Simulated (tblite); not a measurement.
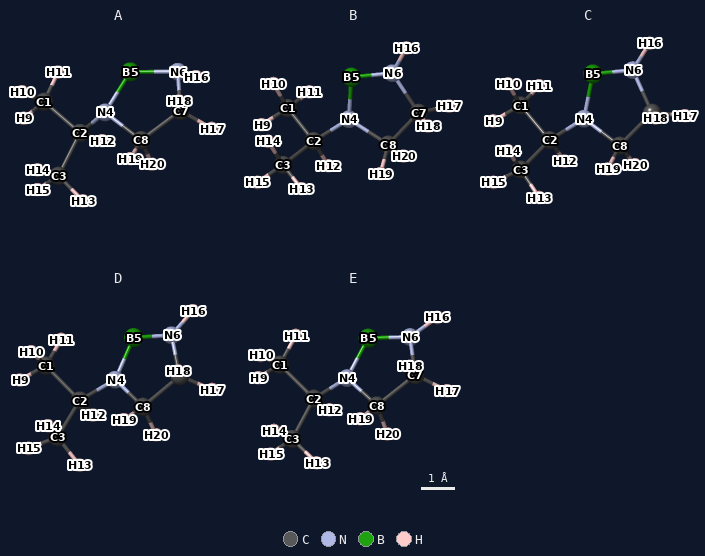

5 geometries from one relaxation of C5H12BN2 (multiplicity 2), in shuffled order. A ball-and-stick model, seen at a tilt.

These are results of GFN2-xTB geometry optimisation, gas phase in tblite 0.8.0, not measurements. 

**Order the frames from highest to lowest energy.**

A, E, D, C, B. They are steps 0, 14, 55, 83, 116, at +1.251 eV, +0.345 eV, +0.094 eV, +0.033 eV relative to the last. Over 116 geometry steps the energy falls by 1.251 eV. The largest move after the best rigid fit is that of H16, 2.39 Å. By element the largest moves are H 2.39 Å, N 0.98 Å, C 0.77 Å, B 0.70 Å. Near-neighbour distances that change, for instance: B5–N6 1.508 → 1.400 Å, C2–N4 1.490 → 1.442 Å, C1–H10 1.118 → 1.087 Å, N6–H16 1.033 → 1.004 Å. Bond angles that change, for instance: B5–N6–H16 106.8° → 131.4°, C2–N4–B5 112.9° → 131.3°, B5–N4–C8 100.6° → 111.0°. Cost: 0.78 s on 1 thread of Arm Neoverse V1, on a shared host.
